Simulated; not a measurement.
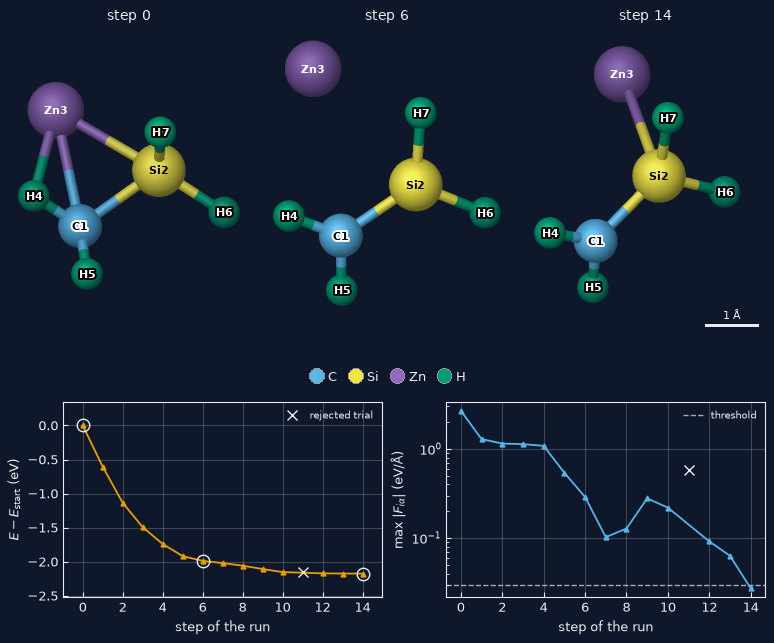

Frames of a relaxation of CH4SiZn (coarse preliminary run), marked on the history of the run. The picture is a ball-and-stick view, seen face on.

The start comes from a force field.

The calculation used RKS PBE-D4/def2-SVP.

Input
```yaml
crystal:
  periodic: [false, false, false]
  atoms:
    - {symbol: C, position_ang: [-0.878400, -0.374600, -0.293200]}
    - {symbol: Si, position_ang: [0.482400, 0.324300, 0.722200]}
    - {symbol: Zn, position_ang: [0.898500, -1.870700, -0.089300]}
    - {symbol: H, position_ang: [-0.451400, -0.953100, -1.125700]}
    - {symbol: H, position_ang: [-1.490800, 0.512300, -0.757700]}
    - {symbol: H, position_ang: [-0.019900, 1.360600, 1.654900]}
    - {symbol: H, position_ang: [1.520900, 0.933300, -0.156900]}
basis:
  gaussian: {orbitals: def2-SVP}
hamiltonian: {xc: pbe, dispersion: d4}
relax: {f_tol: 0.03, max_steps: 200}
```

Command:
```bash
dft run in.yaml --threads 2 --pin off --events-out ev --progress --plain --max-ram 4352MiB
```

### Describe the path.

The energy falls by 2.175 eV in 13 accepted moves (14 points after the start). The largest force component goes from 2.7 to 0.027 eV/Å. The line search rejected the trial step at point 11 of the run, counted from 0. The atom that moves furthest after the best rigid fit is Zn3 (1.48 Å). By element the largest moves are Zn 1.48 Å, H 1.21 Å, C 0.71 Å, Si 0.45 Å. Among the contacts that change: Zn3–H4 1.933 → 4.362 Å, C1–Zn3 2.332 → 3.870 Å, Si2–Zn3 2.377 → 2.829 Å, C1–Si2 1.836 → 1.737 Å. Bond angles that change, for instance: Zn3–Si2–H6 156.9° → 89.0°, C1–Si2–Zn3 65.8° → 113.8°, Si2–C1–H5 108.5° → 121.3°. Cost: 12 s on 2 threads of INTEL XEON PLATINUM 8581C @ 2.10GHz, with other jobs on the host. From step 0 to 6: Zn3 moves most (0.94 Å), energy −1.988 eV. From step 6 to 14: Zn3 moves most (0.90 Å), energy −0.187 eV.

```csv
step,"E − E(0), eV","largest force component, eV/Å",note
0,0.0000,2.6883,
1,-0.6059,1.2903,
2,-1.1365,1.1489,
3,-1.4931,1.1311,
4,-1.7399,1.0830,
5,-1.9179,0.5405,
6,-1.9882,0.2891,
7,-2.0202,0.1024,
8,-2.0584,0.1279,
9,-2.1075,0.2788,
10,-2.1524,0.2193,
11,-2.1505,0.5828,rejected
12,-2.1712,0.0916,
13,-2.1738,0.0631,
14,-2.1749,0.0272,
```

Hardware: 2 threads of Intel Xeon Platinum 8581C. The machine was shared, and the program was a development build.
